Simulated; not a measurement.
# Ge₂H₆Cl₂O: nudged elastic band (part 2 of 2)

The same run, continued: Ge₂H₆Cl₂O; RKS PBE/def2-SVP. It belongs to a series of runs on one base structure; here: band between the two ends.

Geometry of the input (Å):
```
Ge -0.1351  0.2170  0.3117
Ge -0.1569  0.3188  2.7639
H  -1.3078  -0.5726  3.2909
H  1.2018  -0.1629  3.3206
H  -0.4080  1.7884  3.1950
Cl 2.0162  -0.1216  -0.2411
H  -0.5670  1.4642  -0.4957
O  -1.0846  -1.1210  -0.3922
H  -0.8270  -1.9640  0.0417
Cl 0.9914  -3.0898  1.2794
H  1.6795  -2.1275  0.6843
```

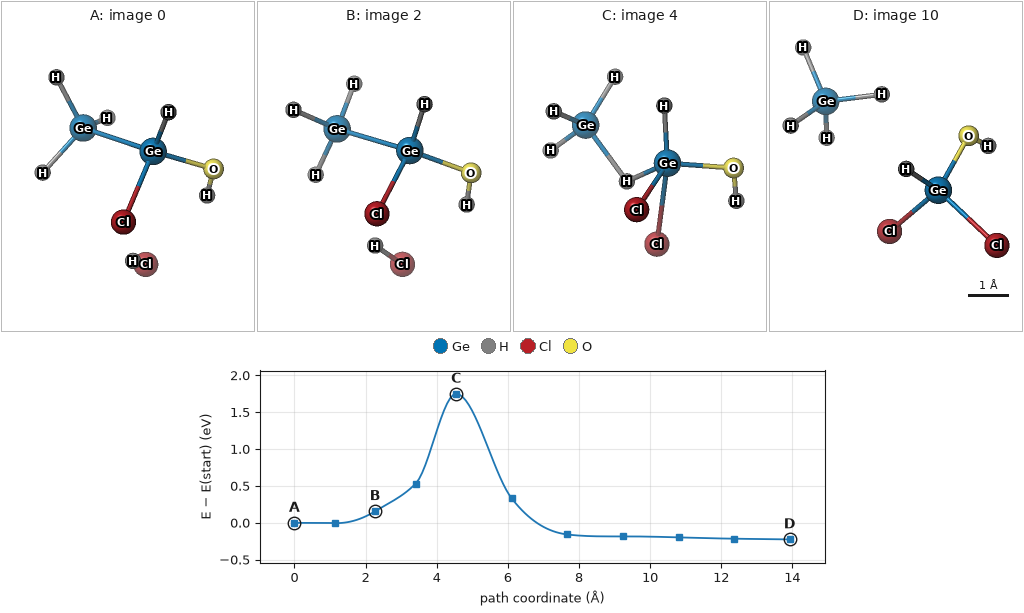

Images of the last band (counted from 0; ball-and-stick, seen at a tilt) above the energy along the path; the line is a cubic interpolation that uses the forces. The highest image is number 4, 1.750 eV above the start and 1.975 eV above the end (the climbing image); the end lies 0.224 eV below the start. The path is 13.93 Å long. The band converged in 33 iterations.

```
Total energy: -140173.43138498 eV, -5151.2785904337 hartree
Atom 0 at     0.038301    -0.319472     0.138161 Å, force     0.001897    -0.000177     0.001625 eV/Å
Atom 1 at     0.086298     0.104793     2.914806 Å, force    -0.000579     0.000573    -0.001149 eV/Å
Atom 2 at    -1.447566     0.149318     3.111797 Å, force     0.000271    -0.000144     0.000060 eV/Å
Atom 3 at     0.797666    -0.621138     4.083319 Å, force     0.000474    -0.000508     0.000537 eV/Å
Atom 4 at     0.665289     1.523746     2.699683 Å, force    -0.000173    -0.000268     0.000061 eV/Å
Atom 5 at     1.866103     0.409765    -0.763238 Å, force    -0.000056     0.000338     0.000161 eV/Å
Atom 6 at    -0.884139     0.930800     0.255291 Å, force    -0.000166    -0.000133     0.000146 eV/Å
Atom 7 at    -1.014274    -1.476188    -0.697038 Å, force    -0.005567     0.002684    -0.002542 eV/Å
Atom 8 at    -0.567317    -2.350341    -0.626065 Å, force     0.004086    -0.002376     0.001692 eV/Å
Atom 9 at     1.281567    -2.577588     0.910419 Å, force    -0.000076    -0.002099     0.000222 eV/Å
Atom 10 at     0.580570    -1.144497     1.731264 Å, force    -0.000111     0.002110    -0.000813 eV/Å
Dipole moment:    -0.268659     0.405197     0.442309 e Å
this run last wrote the band of iteration 33 to [file]
```

## The last band as extended XYZ (Å, eV, eV/Å)
```
11
Properties=species:S:1:pos:R:3:forces:R:3 image=0 energy=-140175.18173
Ge   -0.1351    0.2170    0.3117   -0.0020   0.0113   0.0216
Ge   -0.1569    0.3188    2.7639   -0.0008  -0.0013  -0.0030
H    -1.3078   -0.5726    3.2909    0.0006   0.0008   0.0038
H     1.2018   -0.1629    3.3206   -0.0007  -0.0001   0.0021
H    -0.4080    1.7884    3.1950    0.0012  -0.0007  -0.0006
Cl    2.0162   -0.1216   -0.2411    0.0129  -0.0058  -0.0033
H    -0.5670    1.4642   -0.4957   -0.0052   0.0116  -0.0091
O    -1.0846   -1.1210   -0.3922   -0.0078  -0.0159  -0.0101
H    -0.8270   -1.9640    0.0417    0.0010   0.0001  -0.0004
Cl    0.9914   -3.0898    1.2794    0.0026   0.0034  -0.0027
H     1.6795   -2.1275    0.6843   -0.0016  -0.0035   0.0017
11
Properties=species:S:1:pos:R:3:forces:R:3 image=1 energy=-140175.18511
Ge   -0.2116    0.1887    0.3485    0.0014  -0.0007  -0.0010
Ge   -0.2472    0.3611    2.7915    0.0010  -0.0023  -0.0009
H    -1.6557   -0.0277    3.3081    0.0014   0.0041   0.0000
H     0.8188   -0.5906    3.3798   -0.0016  -0.0046   0.0012
H     0.0642    1.8258    3.1919    0.0075  -0.0030  -0.0031
Cl    1.9708    0.0431   -0.1733   -0.0036   0.0046  -0.0021
H    -0.7540    1.3697   -0.4930   -0.0052  -0.0009   0.0032
O    -1.0222   -1.2515   -0.3260   -0.0001  -0.0001  -0.0050
H    -0.6544   -2.0649    0.0865    0.0039  -0.0024  -0.0057
Cl    1.2614   -3.1453    1.0894   -0.0002   0.0019   0.0018
H     1.8324   -2.0792    0.5549   -0.0045   0.0034   0.0117
11
Properties=species:S:1:pos:R:3:forces:R:3 image=2 energy=-140175.02310
Ge   -0.2656    0.1124    0.2917   -0.0471   0.0350   0.0136
Ge   -0.1596    0.2573    2.7406   -0.0412   0.0258  -0.0018
H    -1.5993    0.1920    3.3066   -0.0230   0.0068   0.0465
H     0.7235   -0.8079    3.4347   -0.0066  -0.0107  -0.0870
H     0.4502    1.6587    3.0038   -0.0385   0.0208   0.0389
Cl    1.8690    0.2750   -0.3171    0.0063  -0.0492   0.0907
H    -1.0369    1.3026   -0.3246    0.0026   0.0343  -0.0887
O    -0.9538   -1.3162   -0.5309   -0.0159   0.0111   0.0215
H    -0.4760   -2.1325   -0.2688   -0.0211   0.0193   0.0761
Cl    1.2300   -3.0786    1.2400   -0.0401  -0.0634   0.0451
H     1.6210   -1.8336    1.1823    0.2245  -0.0298  -0.1549
11
Properties=species:S:1:pos:R:3:forces:R:3 image=3 energy=-140174.64952
Ge   -0.1340   -0.0194    0.2448   -0.0968   0.1550   0.0573
Ge   -0.0156    0.2027    2.7378   -0.0428   0.0535  -0.0928
H    -1.5033    0.1976    3.1699   -0.0140   0.0320   0.0389
H     0.7789   -0.7238    3.7040    0.0083  -0.0504  -0.2019
H     0.5822    1.6272    2.8369   -0.0290   0.0553   0.0647
Cl    1.8233    0.4032   -0.6430   -0.0321  -0.0107   0.0493
H    -1.0718    1.1662   -0.0618   -0.1010   0.1237  -0.1610
O    -0.9318   -1.3943   -0.5744    0.0280   0.0419   0.0728
H    -0.4208   -2.2241   -0.4645    0.0593   0.0644   0.0917
Cl    1.3711   -2.8606    1.1265    0.0397  -0.1523   0.1080
H     0.9243   -1.7454    1.6821    0.1803  -0.3124  -0.0269
11
Properties=species:S:1:pos:R:3:forces:R:3 image=4 energy=-140173.43135
Ge    0.0383   -0.3195    0.1382    0.0019  -0.0002   0.0016
Ge    0.0863    0.1048    2.9148   -0.0006   0.0006  -0.0011
H    -1.4476    0.1493    3.1118    0.0003  -0.0001   0.0001
H     0.7977   -0.6211    4.0833    0.0005  -0.0005   0.0005
H     0.6653    1.5237    2.6997   -0.0002  -0.0003   0.0001
Cl    1.8661    0.4098   -0.7632   -0.0001   0.0003   0.0002
H    -0.8841    0.9308    0.2553   -0.0002  -0.0001   0.0001
O    -1.0143   -1.4762   -0.6970   -0.0056   0.0027  -0.0025
H    -0.5673   -2.3503   -0.6261    0.0041  -0.0024   0.0017
Cl    1.2816   -2.5776    0.9104   -0.0001  -0.0021   0.0002
H     0.5806   -1.1445    1.7313   -0.0001   0.0021  -0.0008
11
Properties=species:S:1:pos:R:3:forces:R:3 image=5 energy=-140174.84827
Ge    0.1935   -0.6131   -0.2158    0.0748  -0.1272  -0.1586
Ge    0.1008    0.1365    3.2931    0.0037   0.0092   0.1500
H    -1.4452    0.1674    3.3556   -0.0087   0.0371   0.0930
H     0.7409   -0.3115    4.6190   -0.0456   0.1285   0.2473
H     0.6281    1.5205    2.8388    0.0062  -0.0014   0.0584
Cl    1.7185    0.4814   -1.2996   -0.0377  -0.0007  -0.2198
H    -0.6016    0.4754    0.5418    0.1564  -0.1895   0.1132
O    -1.0522   -1.5175   -1.1056    0.0007  -0.0063  -0.1758
H    -0.7390   -2.4452   -1.1057   -0.0991  -0.0338  -0.2159
Cl    1.3395   -2.3349    0.5725   -0.0083   0.0929  -0.1330
H     0.5191   -0.9298    2.2643   -0.0425   0.0912   0.2411
11
Properties=species:S:1:pos:R:3:forces:R:3 image=6 energy=-140175.33889
Ge    0.2730   -0.7214   -0.5244    0.0229  -0.0090  -0.0136
Ge    0.0821    0.1962    3.6484   -0.0060   0.0072   0.0141
H    -1.4596    0.1393    3.5086    0.0014   0.0023   0.0113
H     0.4842   -0.0057    5.1273   -0.0083   0.0174   0.0324
H     0.5834    1.5755    3.1514    0.0000   0.0028   0.0128
Cl    1.3436    0.2716   -2.1265   -0.0171  -0.0149  -0.0348
H    -0.2381    0.3196    0.4838    0.0157  -0.0060   0.0006
O    -1.1451   -1.6060   -1.1249   -0.0330  -0.0037   0.0003
H    -0.8929   -2.4662   -1.5123    0.0090   0.0084  -0.0484
Cl    1.6540   -2.1569    0.3436    0.0122   0.0052  -0.0095
H     0.7178   -0.9167    2.7832    0.0032  -0.0097   0.0349
11
Properties=species:S:1:pos:R:3:forces:R:3 image=7 energy=-140175.36503
Ge    0.2877   -0.7587   -0.6961    0.0046   0.0029  -0.0045
Ge    0.1427    0.2444    3.7921    0.0008  -0.0012   0.0037
H    -1.2409   -0.0622    3.1667   -0.0021   0.0004  -0.0002
H     0.1791   -0.2793    5.2479   -0.0003   0.0009  -0.0014
H     0.3758    1.7754    3.7868    0.0003   0.0015   0.0008
Cl    1.0300   -0.2245   -2.6633   -0.0016  -0.0001   0.0008
H     0.0209    0.4896    0.1594   -0.0003   0.0003   0.0004
O    -1.2556   -1.6269   -0.8346   -0.0068   0.0023   0.0022
H    -1.1705   -2.4399   -1.3692    0.0029  -0.0036  -0.0012
Cl    1.7884   -2.0380    0.2117    0.0028  -0.0035  -0.0011
H     1.2447   -0.4507    2.9569   -0.0003   0.0000   0.0006
11
Properties=species:S:1:pos:R:3:forces:R:3 image=8 energy=-140175.37823
Ge    0.2114   -0.7950   -0.6742   -0.0019   0.0013   0.0030
Ge    0.2663    0.2955    3.7095   -0.0011   0.0020   0.0005
H    -0.9282   -0.0963    2.8040    0.0041   0.0005  -0.0038
H     0.4301   -0.7602    4.8287    0.0018  -0.0053  -0.0051
H    -0.0077    1.6827    4.3413   -0.0040  -0.0031   0.0061
Cl    1.0998   -0.6623   -2.6487    0.0030  -0.0026   0.0005
H     0.0449    0.5942   -0.0400    0.0001  -0.0020  -0.0035
O    -1.4080   -1.5181   -0.7753    0.0018  -0.0037  -0.0025
H    -1.3817   -2.4137   -1.1646   -0.0038   0.0046   0.0032
Cl    1.5180   -2.0581    0.5166   -0.0040  -0.0012   0.0027
H     1.5577    0.3604    2.8610    0.0040   0.0094  -0.0012
11
Properties=species:S:1:pos:R:3:forces:R:3 image=9 energy=-140175.39649
Ge    0.3412   -0.7829   -0.6665   -0.0036   0.0000  -0.0011
Ge    0.1987    0.2415    3.5794   -0.0007  -0.0002  -0.0010
H    -0.9144   -0.1967    2.5959    0.0006   0.0002  -0.0009
H     0.7159   -0.9871    4.3641    0.0009  -0.0016  -0.0028
H    -0.3726    1.2870    4.5698   -0.0018  -0.0026   0.0015
Cl    0.9496   -1.2268   -2.7007   -0.0003  -0.0023   0.0010
H     0.5258    0.7063   -0.3383    0.0018   0.0005  -0.0021
O    -1.3818   -1.1558   -0.4432    0.0065   0.0006  -0.0001
H    -1.5759   -2.0970   -0.6189   -0.0026   0.0023   0.0041
Cl    1.5508   -2.0384    0.6317    0.0002   0.0005   0.0010
H     1.3652    0.8791    2.7850   -0.0011   0.0025   0.0004
11
Properties=species:S:1:pos:R:3:forces:R:3 image=10 energy=-140175.40616
Ge    0.4214   -0.7681   -0.8954   -0.0011   0.0028  -0.0029
Ge    0.1205    0.1721    3.6619   -0.0019   0.0008   0.0018
H    -0.8532   -0.0982    2.4897   -0.0017  -0.0006  -0.0008
H     0.5936   -1.1712    4.2683    0.0007  -0.0002  -0.0014
H    -0.6007    1.0016    4.7544    0.0000  -0.0031   0.0017
Cl    0.6146   -1.9114   -2.7276   -0.0003  -0.0031   0.0004
H     0.7440    0.7164   -1.1263   -0.0010  -0.0043  -0.0019
O    -1.2489   -0.8488   -0.2913    0.0055   0.0107  -0.0033
H    -1.5122   -1.7621   -0.0662   -0.0024  -0.0054   0.0048
Cl    1.7781   -1.6671    0.5453    0.0017   0.0013   0.0007
H     1.3451    0.9659    3.1456    0.0005   0.0012   0.0009
```

## Key numbers

| quantity | value |
| --- | --- |
| outcome | converged |
| highest image above the start | 1.750 eV |
| highest image above the end | 1.975 eV |
| wall time | 6.8 min (CPU time 25 min) |
| peak memory | 0.27 GiB |

Whether the highest image is a saddle point, and of what order, was not checked.

Hardware: 4 threads of AMD EPYC 7B13 (Zen 3). The host was shared with other jobs. The program was a development build.
